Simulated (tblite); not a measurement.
**C$_{20}$H$_{50}$O$_{5}$Si$_{5}$: geometry relaxation (part 1 of 3)**

C$_{20}$H$_{50}$O$_{5}$Si$_{5}$, computed with GFN2-xTB geometry optimisation, gas phase (tblite 0.8.0).

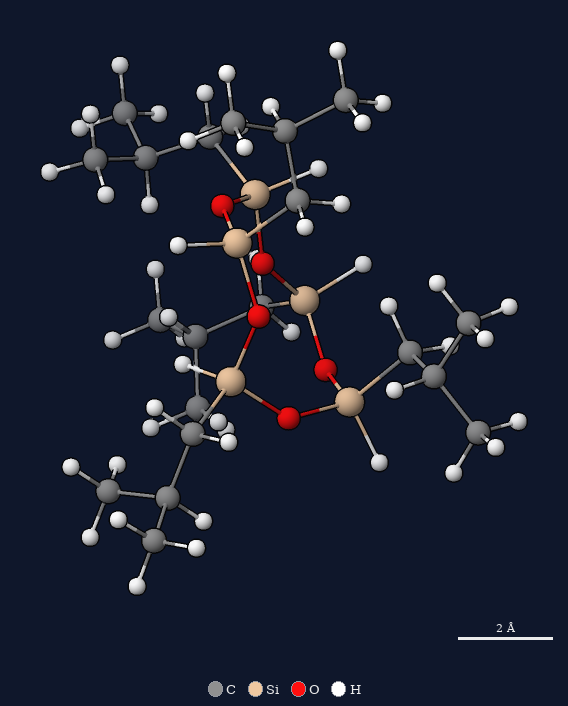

**Figure 1.** The input geometry (ball-and-stick view, seen at a tilt). Bond lengths as drawn: C–C 1.53 to 1.55 Å, C–H 1.09 to 1.11 Å, C–Si 1.88 to 1.89 Å, H–Si 1.48 Å and O–Si 1.64 to 1.66 Å.

### Input
```
{"job": {"kind": "relax", "xc": "GFN2-xTB", "basis": "xTB"}, "charge": 0, "multiplicity": 1}
C     -3.297300    -1.055400     3.823500
C     -3.174500    -1.887800     2.541600
C     -3.983000    -3.179500     2.700200
C     -1.683100    -2.169300     2.256000
Si    -1.240800    -2.796500     0.535400
O     -1.857000    -1.819800    -0.660600
Si    -1.711600    -0.265100    -1.225900
C     -3.123800     0.182700    -2.386200
C     -3.359900    -0.751800    -3.596000
C     -2.282900    -0.596100    -4.667300
C     -4.735600    -0.458500    -4.215900
O     -1.628400     0.772600     0.064000
Si    -0.861100     2.172400     0.519400
C     -1.503000     2.792000     2.174900
C     -0.858000     4.071400     2.755300
C     -1.227900     4.209900     4.241100
C     -1.283000     5.331400     2.002400
O      0.783900     1.946500     0.542600
Si     1.894100     0.869000     1.133700
C      3.671500     1.444200     0.874300
C      4.205400     1.458100    -0.572100
C      3.616700     2.595400    -1.410000
C      5.738000     1.582100    -0.548600
O      1.607500    -0.605900     0.433600
Si     1.813800    -2.217900     0.682900
C      3.261200    -2.893300    -0.308400
C      3.261000    -2.630900    -1.832800
C      4.665500    -2.852000    -2.399000
C      2.268400    -3.533900    -2.575200
O      0.394800    -3.001300     0.337100
H     -2.884500    -1.581100     4.689700
H     -4.354400    -0.825100     4.036300
H     -2.772600    -0.101000     3.720500
H     -3.599800    -1.307100     1.729300
H     -3.587700    -3.808200     3.495900
H     -3.992100    -3.758700     1.771100
H     -5.032000    -2.946300     2.938400
H     -1.113600    -1.243800     2.404600
H     -1.292400    -2.894500     2.995500
H     -1.870500    -4.124800     0.368000
H     -0.447900    -0.176200    -1.985500
H     -4.027200     0.187200    -1.764800
H     -2.972100     1.210100    -2.740000
H     -3.363700    -1.795600    -3.262000
H     -1.299100    -0.885700    -4.289700
H     -2.500600    -1.231100    -5.536100
H     -2.213900     0.439600    -5.023100
H     -4.796300     0.578700    -4.569300
H     -5.530700    -0.611500    -3.480400
H     -4.926800    -1.121800    -5.059700
H     -1.160200     3.193800    -0.504300
H     -1.348100     1.967800     2.883500
H     -2.590200     2.933000     2.094500
H      0.233700     3.982200     2.690800
H     -2.309100     4.296100     4.368200
H     -0.758400     5.102000     4.670000
H     -0.876600     3.335300     4.805600
H     -2.369300     5.457600     2.012900
H     -0.841400     6.220400     2.463800
H     -0.956400     5.307400     0.957000
H      1.659400     0.746500     2.590900
H      4.294900     0.768000     1.470900
H      3.781300     2.440400     1.317600
H      3.960400     0.509400    -1.065300
H      2.544000     2.481000    -1.541100
H      4.060800     2.614000    -2.408000
H      3.803600     3.570000    -0.942600
H      6.055000     2.507200    -0.068400
H      6.181900     0.736400    -0.014800
H      6.136300     1.562000    -1.567100
H      2.099400    -2.440400     2.122600
H      3.355800    -3.971600    -0.113700
H      4.162700    -2.426500     0.126400
H      2.984700    -1.584600    -2.027600
H      5.009900    -3.880600    -2.239300
H      4.693600    -2.657900    -3.478100
H      5.384500    -2.177300    -1.926500
H      2.329300    -3.367200    -3.649100
H      1.236100    -3.331700    -2.277400
H      2.471300    -4.598200    -2.380500
```

The first line tells a small driver script what to run in tblite; the rest is the geometry in Å.

Machine: 2 CPU threads, shared host.

Launch command:
```bash
OMP_NUM_THREADS=2 python <driver script> task.json out
```

### What the program printed
```
step      E/eV     max force
  0   -2663.53479    1.268
  1   -2663.68530    0.576
  2   -2663.77063    0.484
  3   -2663.81761    0.444
  4   -2663.86652    0.436
  5   -2663.90154    0.352
  6   -2663.93288    0.273
  7   -2663.95911    0.281
  8   -2663.98165    0.299
  9   -2663.99779    0.195
 10   -2664.01171    0.197
 11   -2664.02654    0.184
 12   -2664.04111    0.193
 13   -2664.05203    0.149
 14   -2664.05942    0.134
 15   -2664.06583    0.115
 16   -2664.07256    0.132
 17   -2664.07856    0.120
 18   -2664.08336    0.107
 19   -2664.08794    0.098
 20   -2664.09031    0.086
 21   -2664.09503    0.079
 22   -2664.09665    0.069
 23   -2664.10033    0.058
 24   -2664.10264    0.062
 25   -2664.10565    0.080
 26   -2664.10832    0.089
 27   -2664.11102    0.083
 28   -2664.11359    0.076
 29   -2664.11650    0.088
 30   -2664.11958    0.084
 31   -2664.12239    0.076
 32   -2664.12480    0.092
 33   -2664.12724    0.089
 34   -2664.12983    0.083
 35   -2664.13224    0.074
 36   -2664.13438    0.077
 37   -2664.13672    0.084
 38   -2664.13983    0.112
 39   -2664.14342    0.094
 40   -2664.14632    0.078
 41   -2664.14808    0.067
 42   -2664.14936    0.061
 43   -2664.15063    0.057
 44   -2664.15174    0.040
 45   -2664.15255    0.037
 46   -2664.15330    0.061
 47   -2664.15434    0.070
 48   -2664.15581    0.057
 49   -2664.15744    0.056
 50   -2664.15879    0.061
 51   -2664.15982    0.059
 52   -2664.16083    0.049
 53   -2664.16212    0.057
 54   -2664.16371    0.058
 55   -2664.16544    0.053
 56   -2664.16710    0.060
 57   -2664.16865    0.055
 58   -2664.17015    0.057
 59   -2664.17175    0.070
 60   -2664.17351    0.074
 61   -2664.17533    0.058
 62   -2664.17715    0.063
 63   -2664.17912    0.068
 64   -2664.18131    0.088
 65   -2664.18348    0.074
 66   -2664.18521    0.060
 67   -2664.18649    0.056
 68   -2664.18767    0.058
 69   -2664.18909    0.067
 70   -2664.19064    0.067
 71   -2664.19211    0.070
 72   -2664.19339    0.055
 73   -2664.19458    0.066
 74   -2664.19567    0.048
 75   -2664.19664    0.041
 76   -2664.19766    0.048
 77   -2664.19900    0.073
 78   -2664.20074    0.085
 79   -2664.20257    0.062
 80   -2664.20412    0.051
 81   -2664.20549    0.052
 82   -2664.20707    0.075
 83   -2664.20906    0.076
 84   -2664.21118    0.059
 85   -2664.21313    0.060
 86   -2664.21491    0.056
 87   -2664.21660    0.068
 88   -2664.21815    0.055
 89   -2664.21952    0.069
 90   -2664.22082    0.050
 91   -2664.22206    0.059
 92   -2664.22318    0.047
 93   -2664.22424    0.049
 94   -2664.22525    0.054
 95   -2664.22642    0.059
 96   -2664.22775    0.066
 97   -2664.22904    0.049
 98   -2664.23019    0.046
 99   -2664.23130    0.053
100   -2664.23259    0.060
101   -2664.23408    0.064
102   -2664.23566    0.052
103   -2664.23711    0.053
104   -2664.23850    0.059
105   -2664.24004    0.067
106   -2664.24183    0.059
107   -2664.24383    0.055
108   -2664.24613    0.065
109   -2664.24841    0.070
110   -2664.25073    0.075
111   -2664.25286    0.065
112   -2664.25523    0.084
113   -2664.25760    0.074
114   -2664.26059    0.079
115   -2664.26324    0.061
116   -2664.26547    0.060
117   -2664.26726    0.066
118   -2664.26900    0.072
119   -2664.27060    0.075
120   -2664.27236    0.061
121   -2664.27419    0.054
122   -2664.27584    0.053
123   -2664.27774    0.062
124   -2664.28016    0.064
125   -2664.28270    0.072
126   -2664.28534    0.074
127   -2664.28814    0.083
128   -2664.29114    0.081
129   -2664.29372    0.089
130   -2664.29588    0.085
131   -2664.29837    0.083
132   -2664.30136    0.073
133   -2664.30411    0.081
134   -2664.30787    0.089
135   -2664.31041    0.070
136   -2664.31292    0.068
137   -2664.31551    0.076
138   -2664.31835    0.081
139   -2664.32086    0.062
140   -2664.32283    0.061
141   -2664.32461    0.064
142   -2664.32663    0.065
143   -2664.32912    0.068
144   -2664.33178    0.073
145   -2664.33413    0.070
146   -2664.33663    0.066
147   -2664.33888    0.064
148   -2664.34085    0.067
149   -2664.34285    0.071
150   -2664.34512    0.067
151   -2664.34742    0.065
152   -2664.34927    0.060
153   -2664.35079    0.057
154   -2664.35220    0.047
155   -2664.35387    0.047
156   -2664.35507    0.047
157   -2664.35676    0.053
158   -2664.35800    0.043
159   -2664.35908    0.039
160   -2664.35996    0.040
161   -2664.36079    0.047
162   -2664.36154    0.039
163   -2664.36221    0.033
164   -2664.36283    0.032
165   -2664.36348    0.035
166   -2664.36420    0.033
167   -2664.36492    0.035
168   -2664.36564    0.037
169   -2664.36642    0.044
170   -2664.36731    0.051
171   -2664.36825    0.046
172   -2664.36920    0.041
173   -2664.37020    0.045
174   -2664.37136    0.058
175   -2664.37264    0.051
176   -2664.37378    0.046
177   -2664.37466    0.040
178   -2664.37539    0.036
179   -2664.37611    0.033
180   -2664.37687    0.042
181   -2664.37768    0.048
182   -2664.37851    0.041
183   -2664.37934    0.038
184   -2664.38016    0.038
185   -2664.38098    0.038
186   -2664.38172    0.039
187   -2664.38243    0.038
188   -2664.38306    0.042
189   -2664.38363    0.033
190   -2664.38416    0.033
191   -2664.38467    0.033
192   -2664.38512    0.031
193   -2664.38553    0.032
194   -2664.38592    0.029
195   -2664.38633    0.028
196   -2664.38678    0.028
197   -2664.38728    0.034
198   -2664.38785    0.037
199   -2664.38851    0.042
200   -2664.38926    0.045
201   -2664.39005    0.035
202   -2664.39077    0.034
203   -2664.39144    0.037
204   -2664.39210    0.043
205   -2664.39290    0.044
206   -2664.39380    0.037
207   -2664.39465    0.041
208   -2664.39549    0.041
209   -2664.39633    0.040
210   -2664.39722    0.043
211   -2664.39817    0.043
212   -2664.39906    0.050
213   -2664.39980    0.033
214   -2664.40044    0.040
215   -2664.40106    0.032
216   -2664.40160    0.038
217   -2664.40222    0.035
218   -2664.40283    0.029
219   -2664.40354    0.031
220   -2664.40413    0.038
221   -2664.40493    0.033
222   -2664.40564    0.036
223   -2664.40635    0.033
224   -2664.40708    0.035
225   -2664.40789    0.037
226   -2664.40869    0.036
227   -2664.40939    0.031
228   -2664.41004    0.031
229   -2664.41069    0.035
230   -2664.41136    0.035
231   -2664.41206    0.034
232   -2664.41269    0.043
233   -2664.41340    0.044
234   -2664.41419    0.041
235   -2664.41542    0.043
236   -2664.41622    0.048
237   -2664.41747    0.040
238   -2664.41834    0.040
239   -2664.41915    0.036
240   -2664.41994    0.034
241   -2664.42087    0.042
242   -2664.42178    0.036
243   -2664.42248    0.046
244   -2664.42309    0.041
245   -2664.42368    0.042
246   -2664.42452    0.039
247   -2664.42511    0.041
248   -2664.42577    0.031
249   -2664.42629    0.035
250   -2664.42679    0.027
251   -2664.42725    0.026
252   -2664.42762    0.023
253   -2664.42796    0.028
254   -2664.42834    0.031
255   -2664.42877    0.030
256   -2664.42920    0.026
257   -2664.42961    0.023
258   -2664.43002    0.026
259   -2664.43046    0.027
260   -2664.43089    0.024
261   -2664.43127    0.025
262   -2664.43157    0.021
263   -2664.43186    0.023
264   -2664.43216    0.025
265   -2664.43246    0.022
266   -2664.43273    0.021
267   -2664.43298    0.023
268   -2664.43327    0.020
269   -2664.43355    0.019
```

Timing: the GFN2-xTB geometry optimisation behind this (80 atoms in its input) took 40 s of wall time on 2 threads of Intel Xeon Platinum 8488C, with a peak memory of 0.2 GiB. The machine was shared, so the time is rough.
